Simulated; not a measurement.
# Electron bands of YI₃ monolayer

YI₃ monolayer, with a = 7.473 Å in the plane. The plot shows bands computed with PBE (a plane-wave cutoff of 420 eV and 6 × 6 × 1 k-points). Zero is the top of the valence band.

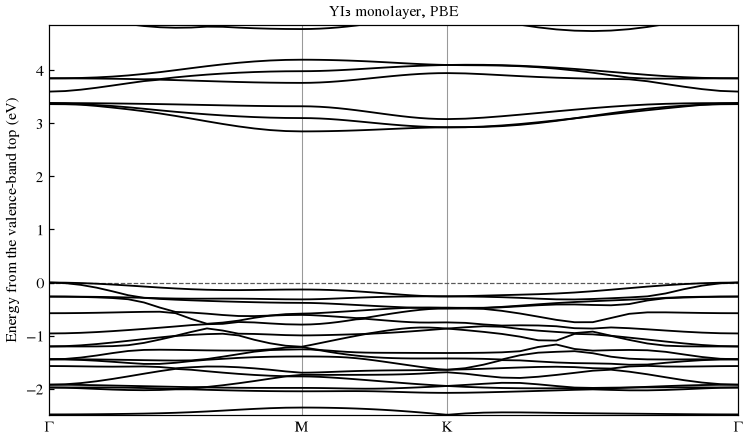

On the lines shown, the highest filled state is at Γ, the lowest empty one at M. That makes an indirect gap of 2.85 eV. Vertical transitions start at 2.98 eV, at M. The top valence bands (16 of them) reach down to −2.1 eV. PBE as a rule gives too small a gap, so the measured one is probably larger. Spin–orbit coupling is left out.

```
point  highest filled (eV)  lowest empty (eV)  difference (eV)
    Γ                 0.00               3.36             3.36
    M                −0.13               2.85             2.98
    K                −0.26               2.92             3.18
```

The run (SCF, bands and DOS, PBE-D3(BJ), YI3, 8 atoms, k-mesh 6×6×1, cutoff 420 eV) took 52 s on 4 threads of Arm Neoverse V2, shared host.
